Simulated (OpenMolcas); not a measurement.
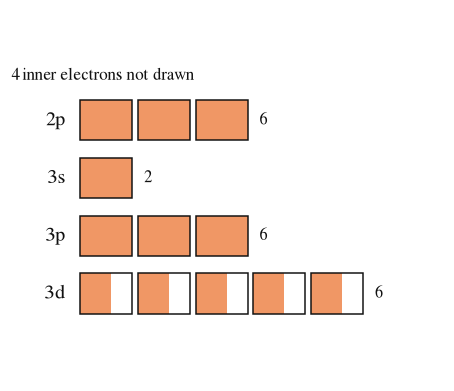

**Figure 1.** The outer shells of the leading configuration of the lowest level: a box for each of the 2l + 1 orbitals, shaded by the share of the shell that is filled, with the electron count at the right.

# Co³⁺ complex: multiconfigurational calculation (part 1 of 2)

Co³⁺ with 6 ligands (F; octahedron, 1.841 Å), embedded in K2NaGaF6 by model potentials and point charges, whose field is part of the energies. Computed at this level: state-averaged CASSCF, active space 6 electrons in the shell 3d, basis ANO-RCC-VDZP on the metal and ANO-RCC-VDZP on the ligands, DKH2 scalar Hamiltonian, spin-orbit coupling by RASSI with atomic mean-field integrals (OpenMolcas).

The input:
```
&GATEWAY
Basis set
Co.ANO-RCC-VDZP.
Co1 0.0 0.0 0.0 Angstrom
End of basis
Basis set
F.ANO-RCC-VDZP.
L1 1.841000 0.000000 0.000000 Angstrom
L2 0.000000 1.841000 0.000000 Angstrom
L3 0.000000 0.000000 1.841000 Angstrom
End of basis
Basis set
Na.EMB-AIMP.Barandiaran.6s3p.1s1p.ECP.K2NaGaF6.
PseudoCharge
* 3 symmetry-unique lattice sites within 7.6 angstrom
End of basis
Basis set
K.EMB-AIMP.Barandiaran.0s.0s.ECP.K2NaGaF6.
PseudoCharge
* 16 symmetry-unique lattice sites within 7.6 angstrom
End of basis
Basis set
Na.EMB-AIMP.Barandiaran.0s.0s.ECP.K2NaGaF6.
PseudoCharge
* 4 symmetry-unique lattice sites within 7.6 angstrom
End of basis
Basis set
F.EMB-AIMP.Barandiaran.0s.0s.ECP.K2NaGaF6.
PseudoCharge
* 39 symmetry-unique lattice sites within 7.6 angstrom
End of basis
Basis set
Ga.EMB-AIMP.Barandiaran.0s.0s.ECP.K2NaGaF6.
PseudoCharge
* 6 symmetry-unique lattice sites within 7.6 angstrom
End of basis
Symmetry
XYZ
AngMom=0.0 0.0 0.0
AMFI
RICD
XField
1521 Angstrom 0
* Evjen-weighted lattice charges
&SEWARD
&RASSCF
FileOrb=start.orb
Symmetry=1
Spin=5
nActEl=6 0 0
Inactive=18 21
Ras2=5 0
CIRoot=5 5 1
SDav=5
CIMx=300
Iter=150 100
PrWF=0.3
OrbListing=Nothing
MaxOrb=0
LevShft=1.0
>>> COPY $Project.JobIph JOB001
&RASSCF
FileOrb=start.orb
Symmetry=1
Spin=3
nActEl=6 0 0
Inactive=18 21
Ras2=5 0
CIRoot=45 45 1
SDav=45
CIMx=300
Iter=150 100
PrWF=0.3
OrbListing=Nothing
MaxOrb=0
LevShft=1.0
>>> COPY $Project.JobIph JOB002
&RASSCF
FileOrb=start.orb
Symmetry=1
Spin=1
nActEl=6 0 0
Inactive=18 21
Ras2=5 0
CIRoot=50 50 1
SDav=50
CIMx=300
Iter=150 100
PrWF=0.3
OrbListing=Nothing
MaxOrb=0
LevShft=1.0
>>> COPY $Project.JobIph JOB003
&RASSI
NrOfJobIphs=3 5 45 50
1 2 3 4 5
1 2 3 4 5 6 7 8 9 10 11 12 13 14 15 16 17 18 19 20 21 22 23 24 25 26 27
28 29 30 31 32 33 34 35 36 37 38 39 40 41 42 43 44 45
1 2 3 4 5 6 7 8 9 10 11 12 13 14 15 16 17 18 19 20 21 22 23 24 25 26 27
28 29 30 31 32 33 34 35 36 37 38 39 40 41 42 43 44 45 46 47 48 49 50
IphNames
JOB001
JOB002
JOB003
EJob
SpinOrbit
DIPRint=1.0
SOCoupling=1000.0
Subsets=2
Property=9
'ANGMOM' 1 'ANGMOM' 2 'ANGMOM' 3 'MLTPL  1' 1 'MLTPL  1' 2 'MLTPL  1' 3
'AMFI' 1 'AMFI' 2 'AMFI' 3
SOProperty=3
'ANGMOM' 1 'ANGMOM' 2 'ANGMOM' 3
```

The file start.orb holds starting orbitals from an earlier step. A driver script formed the levels outside the program, from RASSI's spin-orbit matrix and the active-space energies, averaged over the components of each term or state.

Hardware: 1 thread of Arm Neoverse V2, 24 GiB of memory available, shared host.

Launched with:
```bash
OMP_NUM_THREADS=1 MOLCAS_MEM=2457 MOLCAS_PROJECT=a pymolcas a.inp > a.log  # once for each step of the input, in one work folder
```

Output (extracts):
```
--- SEWARD ---
Basis set label: CO.ANO-RCC...5S4P2D1F.

      Electronic valence basis set:
      ------------------
      Associated Effective Charge  27.000000 au
      Associated Actual Charge     27.000000 au
      Nuclear Model: Point charge

      Shell  nPrim  nBasis  Cartesian Spherical Contaminant
         s      21       5        X
         p      15       4        X
         d      10       2                 X
         f       6       1                 X
                  Relativistic Douglas-Kroll-Hess integrals:
                    - DKH order of Hamiltonian: 2
                    - DKH order of Properties : 0
                  Atomic mean-field integrals
--- RASSCF ---
Wave function specifications:
      -----------------------------

      Number of closed shell electrons          78
      Number of electrons in active shells       6
      Max number of holes in RAS1 space          0
      Max nr of electrons in RAS3 space          0
      Number of inactive orbitals               39
      Number of active orbitals                  5
      Number of secondary orbitals              98
      Spin quantum number                      2.0
      State symmetry                             1
Orbital specifications:
      -----------------------

      Symmetry species                           1   2
                                                ag  au
      Frozen orbitals                            0   0
      Inactive orbitals                         18  21
      Active orbitals                            5   0
      RAS1 orbitals                              0   0
      RAS2 orbitals                              5   0
      RAS3 orbitals                              0   0
      Secondary orbitals                        46  52
      Deleted orbitals                           0   0
      Number of basis functions                 69  73
      Number of CSFs                             5
      Number of root(s) required                 5
      Iter CI   SX   CI       RASSCF       Energy    max ROT     max BLB   max BLB  Level Ln srch  Step   QN
          iter iter root      energy       change     param      element    value   shift minimum  type update
 Nr of preliminary CI iterations:   1
      Total energies have been shifted. Add                -1000.00 au
        1   1   10    0  -989.29403068    0.00E+00  -8.70E-02   23  29 1  4.59E-01*  1.47   0.00    SX    NO
        2   1   10    0  -990.16062902   -8.67E-01* -7.55E-02    9  22 2  1.29E-01*  1.02   0.00    SX    NO
        3   1   10    0  -990.28486995   -1.24E-01* -3.64E-02   21  24 2  5.11E-02*  0.89   0.00    SX    NO
        4   1    9    0  -990.30212825   -1.73E-02* -1.74E-02   21  24 2  2.59E-02*  0.86   0.00    SX    NO
        5   1    9    0  -990.30574319   -3.61E-03* -1.50E-02   21  24 2  1.38E-02*  0.84   1.92    LS   YES
        6   1    8    0  -990.30682375   -1.08E-03*  2.12E-03   20  26 1 -4.73E-03*  0.83   1.07    QN   YES
        7   1    8    0  -990.30698501   -1.61E-04*  1.26E-03    4  32 2 -3.41E-03*  0.83   1.60    LS   YES
        8   1    8    0  -990.30701125   -2.62E-05* -6.14E-04    4  32 2 -3.15E-03*  0.83   1.01    QN   YES
        9   1    7    0  -990.30703056   -1.93E-05* -5.01E-04    6  34 2  1.52E-03*  0.83   1.02    QN   YES
       10   1    7    0  -990.30703382   -3.26E-06* -2.14E-04    5  33 2  4.73E-04*  0.83   1.43    LS   YES
       11   1    7    0  -990.30703412   -2.99E-07* -7.93E-05    3  34 2  1.91E-04*  0.83   0.97    QN   YES
       12   1    6    0  -990.30703439   -2.68E-07* -1.93E-05    9  36 2 -4.53E-05   0.83   1.31    QN   YES
       13   1    5    0  -990.30703441   -1.85E-08* -2.90E-05    6  34 2 -1.47E-05   0.83   2.50    LS   YES
       14   1    6    0  -990.30703437    3.71E-08* -1.82E-05    4  22 2  5.93E-05   0.83   0.10    LS   YES
       15   1    5    0  -990.30703441   -3.64E-08* -7.95E-06    1  32 2 -2.47E-05   0.83   1.32    QN   YES
       16   1    4    0  -990.30703441   -2.74E-09  -1.19E-05   14  22 2 -4.13E-06   0.83   2.50    LS   YES
      Convergence after 16 iterations
       17   1    4    0  -990.30703440    7.37E-09  -1.19E-05    2  33 2  2.89E-05   0.83   2.50    LS   YES
      Natural orbitals and occupation numbers for root  1
      sym 1:   2.000000   1.000000   1.000000   1.000000   1.000000
      Natural orbitals and occupation numbers for root  2
      sym 1:   2.000000   1.000000   1.000000   1.000000   1.000000
      Natural orbitals and occupation numbers for root  3
      sym 1:   1.000000   2.000000   1.000000   1.000000   1.000000
::    RASSCF root number  1 Total energy:  -1990.33272121
::    RASSCF root number  2 Total energy:  -1990.33272121
::    RASSCF root number  3 Total energy:  -1990.33272121
::    RASSCF root number  4 Total energy:  -1990.26850418
::    RASSCF root number  5 Total energy:  -1990.26850418
--- RASSCF ---
Wave function specifications:
      -----------------------------

      Number of closed shell electrons          78
      Number of electrons in active shells       6
      Max number of holes in RAS1 space          0
      Max nr of electrons in RAS3 space          0
      Number of inactive orbitals               39
      Number of active orbitals                  5
      Number of secondary orbitals              98
      Spin quantum number                      1.0
      State symmetry                             1
Orbital specifications:
      -----------------------

      Symmetry species                           1   2
                                                ag  au
      Frozen orbitals                            0   0
      Inactive orbitals                         18  21
      Active orbitals                            5   0
      RAS1 orbitals                              0   0
      RAS2 orbitals                              5   0
      RAS3 orbitals                              0   0
      Secondary orbitals                        46  52
      Deleted orbitals                           0   0
      Number of basis functions                 69  73
      Number of CSFs                            45
      Number of root(s) required                45
      Iter CI   SX   CI       RASSCF       Energy    max ROT     max BLB   max BLB  Level Ln srch  Step   QN
          iter iter root      energy       change     param      element    value   shift minimum  type update
 Nr of preliminary CI iterations:   1
      Total energies have been shifted. Add                -1000.00 au
        1   1    9    0  -990.14309647    0.00E+00   1.61E-02   21  27 1 -1.89E-02*  0.86   0.00    SX    NO
        2   1    8    0  -990.14515301   -2.06E-03* -1.07E-02   11  21 1  9.65E-03*  0.86   0.00    SX    NO
        3   1    8    0  -990.14573182   -5.79E-04*  5.14E-03   11  21 1  4.65E-03*  0.85   0.00    SX    NO
        4   1    8    0  -990.14590985   -1.78E-04*  3.31E-03   11  21 1  2.99E-03*  0.85   0.00    SX    NO
        5   1    8    0  -990.14596632   -5.65E-05*  4.02E-03   11  21 1  1.54E-03*  0.85   2.23    LS   YES
        6   1    8    0  -990.14599080   -2.45E-05* -2.98E-04    7  34 2  1.92E-03*  0.85   1.00    QN   YES
        7   1    7    0  -990.14599331   -2.51E-06*  9.73E-05    7  34 2 -5.97E-04*  0.85   0.76    QN   YES
        8   1    6    0  -990.14599377   -4.58E-07* -6.86E-05   10  24 1 -1.99E-04*  0.85   1.20    QN   YES
        9   1    6    0  -990.14599382   -5.26E-08* -1.03E-04   10  24 1 -9.54E-05   0.85   2.50    LS   YES
       10   1    6    0  -990.14599380    2.12E-08*  4.80E-05   21  27 1 -1.20E-04*  0.85   0.33    LS   YES
       11   1    6    0  -990.14599383   -2.54E-08*  1.43E-05    7  34 2  7.07E-05   0.85   1.50    QN   YES
       12   1    5    0  -990.14599383   -4.46E-10  -5.72E-06   10  24 1 -1.52E-05   0.85   0.33    QN   YES
      Convergence after 12 iterations
       13   1    5    0  -990.14599383    8.61E-10  -5.72E-06   10  24 1 -5.11E-06   0.85   0.33    QN   YES
      Natural orbitals and occupation numbers for root  1
      sym 1:   1.946210   1.036479   1.028097   1.948009   0.041206
      Natural orbitals and occupation numbers for root  2
      sym 1:   1.946216   1.028104   1.036473   1.948008   0.041198
      Natural orbitals and occupation numbers for root  3
      sym 1:   1.947961   1.947983   0.039289   1.034728   1.030038
::    RASSCF root number  1 Total energy:  -1990.27914256
::    RASSCF root number  2 Total energy:  -1990.27914256
::    RASSCF root number  3 Total energy:  -1990.27914256
::    RASSCF root number  4 Total energy:  -1990.25473188
::    RASSCF root number  5 Total energy:  -1990.25473188
::    RASSCF root number  6 Total energy:  -1990.25473188
::    RASSCF root number  7 Total energy:  -1990.22279409
::    RASSCF root number  8 Total energy:  -1990.22279409
::    RASSCF root number  9 Total energy:  -1990.22279409
::    RASSCF root number 10 Total energy:  -1990.21354294
::    RASSCF root number 11 Total energy:  -1990.21354294
::    RASSCF root number 12 Total energy:  -1990.21354294
::    RASSCF root number 13 Total energy:  -1990.20138022
::    RASSCF root number 14 Total energy:  -1990.20138022
::    RASSCF root number 15 Total energy:  -1990.20138022
::    RASSCF root number 16 Total energy:  -1990.20093967
::    RASSCF root number 17 Total energy:  -1990.20093967
::    RASSCF root number 18 Total energy:  -1990.17753098
::    RASSCF root number 19 Total energy:  -1990.17753098
::    RASSCF root number 20 Total energy:  -1990.17753098
::    RASSCF root number 21 Total energy:  -1990.16399991
::    RASSCF root number 22 Total energy:  -1990.15411441
::    RASSCF root number 23 Total energy:  -1990.15411441
::    RASSCF root number 24 Total energy:  -1990.15258978
::    RASSCF root number 25 Total energy:  -1990.15258978
::    RASSCF root number 26 Total energy:  -1990.15258978
::    RASSCF root number 27 Total energy:  -1990.13422733
::    RASSCF root number 28 Total energy:  -1990.13422733
::    RASSCF root number 29 Total energy:  -1990.13422733
::    RASSCF root number 30 Total energy:  -1990.13386914
--- RASSCF ---
Wave function specifications:
      -----------------------------

      Number of closed shell electrons          78
      Number of electrons in active shells       6
      Max number of holes in RAS1 space          0
      Max nr of electrons in RAS3 space          0
      Number of inactive orbitals               39
      Number of active orbitals                  5
      Number of secondary orbitals              98
      Spin quantum number                      0.0
      State symmetry                             1
Orbital specifications:
      -----------------------

      Symmetry species                           1   2
                                                ag  au
      Frozen orbitals                            0   0
      Inactive orbitals                         18  21
      Active orbitals                            5   0
      RAS1 orbitals                              0   0
      RAS2 orbitals                              5   0
      RAS3 orbitals                              0   0
      Secondary orbitals                        46  52
      Deleted orbitals                           0   0
      Number of basis functions                 69  73
      Number of CSFs                            50
      Number of root(s) required                50
      Iter CI   SX   CI       RASSCF       Energy    max ROT     max BLB   max BLB  Level Ln srch  Step   QN
          iter iter root      energy       change     param      element    value   shift minimum  type update
 Nr of preliminary CI iterations:   1
      Total energies have been shifted. Add                -1000.00 au
        1   1    9    0  -990.06701001    0.00E+00   8.10E-03   23  29 1 -8.54E-03*  0.84   0.00    SX    NO
        2   1    8    0  -990.06758543   -5.75E-04* -5.23E-03   12  23 1  4.70E-03*  0.84   0.00    SX    NO
        3   1    8    0  -990.06775921   -1.74E-04*  2.56E-03   12  23 1  2.30E-03*  0.84   0.00    SX    NO
        4   1    7    0  -990.06781572   -5.65E-05* -1.63E-03   12  23 1  1.47E-03*  0.84   0.00    SX    NO
        5   1    7    0  -990.06783465   -1.89E-05* -2.16E-03   12  23 1  7.49E-04*  0.84   2.33    LS   YES
        6   1    7    0  -990.06784374   -9.09E-06*  1.39E-04    7  32 2  9.84E-04*  0.84   1.00    QN   YES
        7   1    7    0  -990.06784444   -7.03E-07* -4.85E-05    7  32 2 -3.43E-04*  0.84   0.76    QN   YES
        8   1    6    0  -990.06784459   -1.48E-07* -7.27E-05   10  24 1 -1.22E-04*  0.84   2.50    LS   YES
        9   1    7    0  -990.06784443    1.54E-07* -4.17E-05    7  32 2  4.69E-04*  0.84   0.18    LS   YES
       10   1    6    0  -990.06784458   -1.50E-07* -2.73E-05    7  32 2  1.90E-04*  0.84   1.40    QN   YES
       11   1    5    0  -990.06784462   -3.50E-08* -2.49E-05   10  24 1 -5.15E-05   0.84   1.43    QN   YES
       12   1    5    0  -990.06784461    4.69E-09  -6.61E-06   10  24 1 -1.15E-05   0.84   0.15    QN   YES
      Convergence after 12 iterations
       13   1    5    0  -990.06784462   -1.93E-09  -6.61E-06    9  34 2 -6.20E-06   0.84   0.15    QN   YES
      Natural orbitals and occupation numbers for root  1
      sym 1:   1.969050   1.969050   0.046425   1.969050   0.046425
      Natural orbitals and occupation numbers for root  2
      sym 1:   1.977604   1.977401   1.004117   0.039397   1.001480
      Natural orbitals and occupation numbers for root  3
      sym 1:   1.977607   1.004029   1.001567   1.977486   0.039311
::    RASSCF root number  1 Total energy:  -1990.28569852
::    RASSCF root number  2 Total energy:  -1990.23262068
::    RASSCF root number  3 Total energy:  -1990.23262068
::    RASSCF root number  4 Total energy:  -1990.23262068
::    RASSCF root number  5 Total energy:  -1990.18873081
::    RASSCF root number  6 Total energy:  -1990.18873081
::    RASSCF root number  7 Total energy:  -1990.18873081
::    RASSCF root number  8 Total energy:  -1990.16766770
::    RASSCF root number  9 Total energy:  -1990.16766770
::    RASSCF root number 10 Total energy:  -1990.16099848
::    RASSCF root number 11 Total energy:  -1990.15923126
::    RASSCF root number 12 Total energy:  -1990.15923126
::    RASSCF root number 13 Total energy:  -1990.15923126
::    RASSCF root number 14 Total energy:  -1990.14007447
::    RASSCF root number 15 Total energy:  -1990.14007447
::    RASSCF root number 16 Total energy:  -1990.14007447
::    RASSCF root number 17 Total energy:  -1990.13567969
::    RASSCF root number 18 Total energy:  -1990.11964366
::    RASSCF root number 19 Total energy:  -1990.11964366
::    RASSCF root number 20 Total energy:  -1990.11964366
::    RASSCF root number 21 Total energy:  -1990.10596352
::    RASSCF root number 22 Total energy:  -1990.10596352
::    RASSCF root number 23 Total energy:  -1990.10105311
::    RASSCF root number 24 Total energy:  -1990.10105311
::    RASSCF root number 25 Total energy:  -1990.10105311
::    RASSCF root number 26 Total energy:  -1990.07688707
::    RASSCF root number 27 Total energy:  -1990.06946630
::    RASSCF root number 28 Total energy:  -1990.06752734
::    RASSCF root number 29 Total energy:  -1990.06752734
::    RASSCF root number 30 Total energy:  -1990.05463628
```

(Continued in part 2.) Outcome of the run: converged.

Time and hardware: the OpenMolcas run behind this (15 atoms in its input) took 37 s (wall time) on one thread of Arm Neoverse V2. The machine was shared, so the time is rough.
